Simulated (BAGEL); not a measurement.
**C2H7B (SMILES [H]B([H])CC): HF/STO-3G (density fitting with qzvpp-jkfit)**

Aim: the vertical electron affinity of C2H7B at HF/STO-3G (density fitting with qzvpp-jkfit), from 2 runs. 

The results are computed with BAGEL 1.2.2.

2 further runs of the same task are left out: 2 that didn't finish.

## 1. The system as given

The species is C2H7B (10 atoms), meant as a singlet with charge 0. As SMILES, `[H]B([H])CC`. The coordinates come from a GFN2-xTB relaxation.

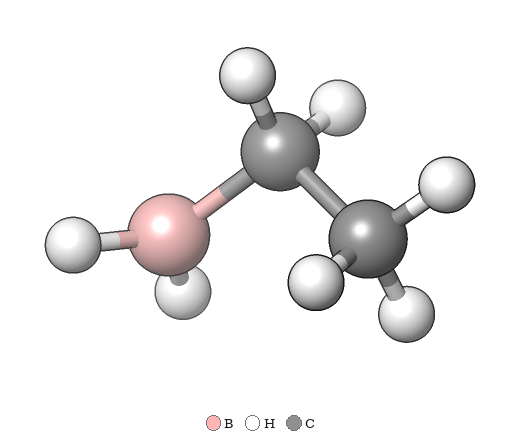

Viewed from a chosen angle; boron pink, hydrogen white, carbon grey.

## 2. The energy at HF/STO-3G (density fitting with qzvpp-jkfit)

Input file hf.json:

```json
{ "bagel" : [

{
  "title" : "molecule",
  "basis" : "sto-3g",
  "df_basis" : "qzvpp-jkfit",
  "angstrom" : true,
  "geometry" : [
    { "atom" : "B", "xyz" : [       0.618890,       1.165580,       0.551600 ] },
    { "atom" : "H", "xyz" : [       1.788030,       1.159240,       0.515370 ] },
    { "atom" : "H", "xyz" : [       0.047570,       2.183780,       0.484540 ] },
    { "atom" : "C", "xyz" : [      -0.174350,      -0.193390,       0.610760 ] },
    { "atom" : "C", "xyz" : [      -0.334140,      -0.718690,      -0.829460 ] },
    { "atom" : "H", "xyz" : [      -1.172780,      -0.090260,       1.039920 ] },
    { "atom" : "H", "xyz" : [       0.349070,      -0.960890,       1.184490 ] },
    { "atom" : "H", "xyz" : [      -0.877930,      -1.661160,      -0.831080 ] },
    { "atom" : "H", "xyz" : [      -0.883130,      -0.003590,      -1.438210 ] },
    { "atom" : "H", "xyz" : [       0.638770,      -0.880620,      -1.287920 ] }
  ]
},

{
  "title" : "hf"
},

{
  "title" : "print",
  "file" : "orbitals.molden",
  "orbitals" : true
}

]}
```

On the command line:

```sh
$ BAGEL_NUM_THREADS=1 BAGEL hf.json > hf.out
```

Output:

```text
* using 1 threads per process

  ===============================================================
  ===============================================================

  *** Geometry ***

  { "atom" : "B", "xyz" : [      1.169533,      2.202627,      1.042373 ] },
  { "atom" : "H", "xyz" : [      3.378887,      2.190646,      0.973908 ] },
  { "atom" : "H", "xyz" : [      0.089894,      4.126746,      0.915648 ] },
  { "atom" : "C", "xyz" : [     -0.329474,     -0.365454,      1.154169 ] },
  { "atom" : "C", "xyz" : [     -0.631433,     -1.358127,     -1.567452 ] },
  { "atom" : "H", "xyz" : [     -2.216233,     -0.170567,      1.965164 ] },
  { "atom" : "H", "xyz" : [      0.659647,     -1.815819,      2.238362 ] },
  { "atom" : "H", "xyz" : [     -1.659047,     -3.139137,     -1.570514 ] },
  { "atom" : "H", "xyz" : [     -1.668874,     -0.006784,     -2.717823 ] },
  { "atom" : "H", "xyz" : [      1.207100,     -1.664131,     -2.433816 ] },

  Number of auxiliary basis functions:      351

  Since a DF basis is specified, we compute 2- and 3-index integrals:
    o Being stored without compression. Storage requirement is 0.001 GB

  Number of basis functions:       22
  Number of electrons      :       24

    * METHOD: MOLECULE                             0.08

  *** RHF ***

  === Nuclear Repulsion ===
    69.1756585149

      * DIIS with orbital gradients will be used.

  === RHF iteration (sto-3g) ===
      0       -103.21374095          0.01115537           0.00
      1       -103.24224431          0.00275491           0.00
      2       -103.24407429          0.00034881           0.00
      3       -103.24409673          0.00005168           0.00
      4       -103.24409725          0.00001609           0.00
      5       -103.24409731          0.00000311           0.00
      6       -103.24409731          0.00000115           0.00
      7       -103.24409731          0.00000031           0.00
      8       -103.24409731          0.00000007           0.00
      9       -103.24409731          0.00000001           0.00
    * SCF iteration converged.

    * Permanent dipole moment:
           (    0.053132,     0.102868,     0.013498) a.u.

    * METHOD: HF                                   0.10

    * METHOD: PRINT                                0.00

  ===============================================================
```

Wall time 0.31 s (1 thread of Arm Neoverse V1, shared host); peak memory 0.082 GiB.

## 3. The doublet anion, same level

Input file hf.json:

```json
{ "bagel": [

{
  "title": "molecule",
  "basis": "sto-3g",
  "df_basis": "qzvpp-jkfit",
  "angstrom": true,
  "geometry": [
    { "atom": "B", "xyz": [    0.618890,    1.165580,    0.551600 ] },
    { "atom": "H", "xyz": [    1.788030,    1.159240,    0.515370 ] },
    { "atom": "H", "xyz": [    0.047570,    2.183780,    0.484540 ] },
    { "atom": "C", "xyz": [   -0.174350,   -0.193390,    0.610760 ] },
    { "atom": "C", "xyz": [   -0.334140,   -0.718690,   -0.829460 ] },
    { "atom": "H", "xyz": [   -1.172780,   -0.090260,    1.039920 ] },
    { "atom": "H", "xyz": [    0.349070,   -0.960890,    1.184490 ] },
    { "atom": "H", "xyz": [   -0.877930,   -1.661160,   -0.831080 ] },
    { "atom": "H", "xyz": [   -0.883130,   -0.003590,   -1.438210 ] },
    { "atom": "H", "xyz": [    0.638770,   -0.880620,   -1.287920 ] }
  ]
},
{ "title": "uhf", "charge": -1, "nopen": 1 },
{ "title": "print", "file": "orbitals.molden", "orbitals": true }

]}
```

On the command line:

```sh
$ BAGEL_NUM_THREADS=1 BAGEL hf.json > hf.out
```

Output:

```text
* using 1 threads per process

  ===============================================================
  ===============================================================

  *** Geometry ***

  { "atom" : "B", "xyz" : [      1.169533,      2.202627,      1.042373 ] },
  { "atom" : "H", "xyz" : [      3.378887,      2.190646,      0.973908 ] },
  { "atom" : "H", "xyz" : [      0.089894,      4.126746,      0.915648 ] },
  { "atom" : "C", "xyz" : [     -0.329474,     -0.365454,      1.154169 ] },
  { "atom" : "C", "xyz" : [     -0.631433,     -1.358127,     -1.567452 ] },
  { "atom" : "H", "xyz" : [     -2.216233,     -0.170567,      1.965164 ] },
  { "atom" : "H", "xyz" : [      0.659647,     -1.815819,      2.238362 ] },
  { "atom" : "H", "xyz" : [     -1.659047,     -3.139137,     -1.570514 ] },
  { "atom" : "H", "xyz" : [     -1.668874,     -0.006784,     -2.717823 ] },
  { "atom" : "H", "xyz" : [      1.207100,     -1.664131,     -2.433816 ] },

  Number of auxiliary basis functions:      351

  Since a DF basis is specified, we compute 2- and 3-index integrals:
    o Being stored without compression. Storage requirement is 0.001 GB

  Number of basis functions:       22
  Number of electrons      :       24

    * METHOD: MOLECULE                             0.08

  *** Open-shell HF ***

  === Nuclear Repulsion ===
    69.1756585149

      * DIIS with orbital gradients will be used.

  === UHF iteration (sto-3g) ===
      0       -102.98700996          0.02891130           0.01
      1       -103.03560498          0.00600140           0.01
      2       -103.03881418          0.00180742           0.01
      3       -103.03941374          0.00023917           0.01
      4       -103.03948049          0.00007299           0.01
      5       -103.03950766          0.00001036           0.01
      6       -103.03951347          0.00000482           0.01
      7       -103.03951559          0.00000219           0.01
      8       -103.03951590          0.00000134           0.01
      9       -103.03951595          0.00000045           0.01
     10       -103.03951595          0.00000011           0.01
     11       -103.03951596          0.00000005           0.01
     12       -103.03951596          0.00000002           0.01
     13       -103.03951596          0.00000001           0.01
    * SCF iteration converged.

    * S^2 (UHF) is 0.7629

    * Permanent dipole moment:
           (    0.946462,     1.766661,     0.780798) a.u.

    * METHOD: UHF                                  0.15

    * METHOD: PRINT                                0.00

  ===============================================================
```

Run time: 0.34 s. Hardware: 1 thread of Arm Neoverse V1, shared host; peak memory 0.082 GiB.

## 4. Summary of results

Level: HF/STO-3G (density fitting with qzvpp-jkfit).

```
                                         quantity          value
                      singlet C2H7B: total energy  -103.24410 Eh
                     singlet C2H7B: dipole moment         0.30 D
                       singlet C2H7B: HOMO energy      -11.04 eV
                       singlet C2H7B: LUMO energy        6.85 eV
                     singlet C2H7B: HOMO–LUMO gap       17.89 eV
                      doublet anion: total energy  -103.03952 Eh
                              doublet anion: ⟨S²⟩          0.763
vertical electron affinity (to the doublet anion)      -5.567 eV
```

In words: The anion lies 5.57 eV (128 kcal/mol) above the neutral: the electron isn't bound at this level, and such a value depends on the basis. Without diffuse functions anions come out too high. Hartree–Fock misses the correlation that binds many anions. In a minimal basis such a difference can be off by several eV, whatever the method.
